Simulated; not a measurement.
# H2SO (triplet): inputs that go wrong at distance O1–H3 along a hydrogen transfer = 1.190 Å

2 inputs are run for H2SO (triplet) as typed; the log has to tell whether the result can be used and what must change.

Program: an electronic-structure code, Gaussian basis. Level of theory: the settings change from run to run. These are calculated values, not measurements.

### 1 The system

The geometry derives from fragments relaxed apart (PBE0/def2-TZVP) and kept rigid, so it is no stationary point. A hydrogen atom is moved between rigid fragments.

4 atoms, charge 0, spin multiplicity 3.

Atoms are counted from 1 here; the program's logs count them from 0.

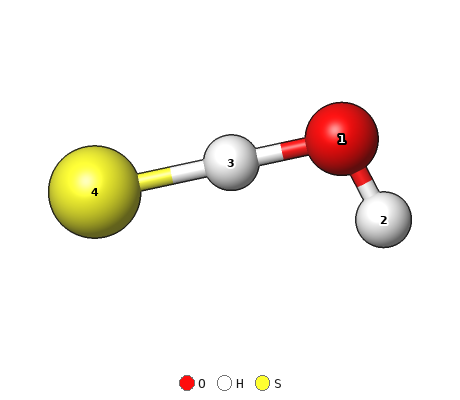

The structure; oxygen red, hydrogen white, sulfur yellow; atoms are numbered from 1 in the order of the file.

### 2 Attempt 1

File in.yaml:

```yaml
crystal:
  periodic: [false, false, false]
  atoms:
    - {symbol: O, position_ang: [-0.900673, -0.231644, 0.000000]}
    - {symbol: H, position_ang: [-1.149982, 0.694932, 0.000000]}
    - {symbol: H, position_ang: [0.289327, -0.231644, 0.000000]}
    - {symbol: S, position_ang: [1.761327, -0.231644, 0.000000]}
basis:
  gaussian: {orbitals: def2-mTZVP}
magnetization: {spin_polarized: false, initial_magnetization: 2}
hamiltonian: {xc: r2scan}
correlation: {method: fic_mrcisd_q, electrons: all, active_space: {window: {electrons: 4, orbitals: 4}}}
scf: {lower_state_search: light}
```

Run with:

```
$ dft run in.yaml --threads 1 --pin off --events-out ev --progress --plain --max-ram 2393MiB
```

The program printed:

```text
Error: invalid value for `correlation.active_space`: it starts from restricted Hartree–Fock orbitals; set hamiltonian.xc: hf without magnetization.spin_polarized
```

It took 0.03 s on 1 thread of Arm Neoverse V2, shared host.

**Diagnosis.** The run was refused. An active space is asked on a functional's orbitals. Cure: start from Hartree-Fock.

### 3 Attempt 2

File in.yaml:

```yaml
crystal:
  periodic: [false, false, false]
  atoms:
    - {symbol: O, position_ang: [-0.900673, -0.231644, 0.000000]}
    - {symbol: H, position_ang: [-1.149982, 0.694932, 0.000000]}
    - {symbol: H, position_ang: [0.289327, -0.231644, 0.000000]}
    - {symbol: S, position_ang: [1.761327, -0.231644, 0.000000]}
basis:
  gaussian: {orbitals: STO-3G}
magnetization: {spin_polarized: false, initial_magnetization: 3}
correlation: {method: ccsd, electrons: all}
accuracy: high
scf: {lower_state_search: light}
```

Same command.

The program printed:

```text
Error: a molecule whose nuclei and cores have a total charge of 26 cannot have a net charge of 0 together with 3 unpaired electrons
```

Run time: 0.03 s. Hardware: 1 thread of Arm Neoverse V2, shared host.

What is wrong: The run was refused. The number of unpaired electrons doesn't fit the electron count. Fix: make charge and initial_magnetization agree.

### 4 How the runs ended

| attempt | level | ended | cause | time |
| --- | --- | --- | --- | --- |
| 1 | MRCISD+Q(4,4)/def2-mTZVP | refused | an active space is asked on a functional's orbitals | 0.03 s |
| 2 | CCSD on ROHF/STO-3G | refused | the number of unpaired electrons doesn't fit the electron count | 0.03 s |

2 refused.
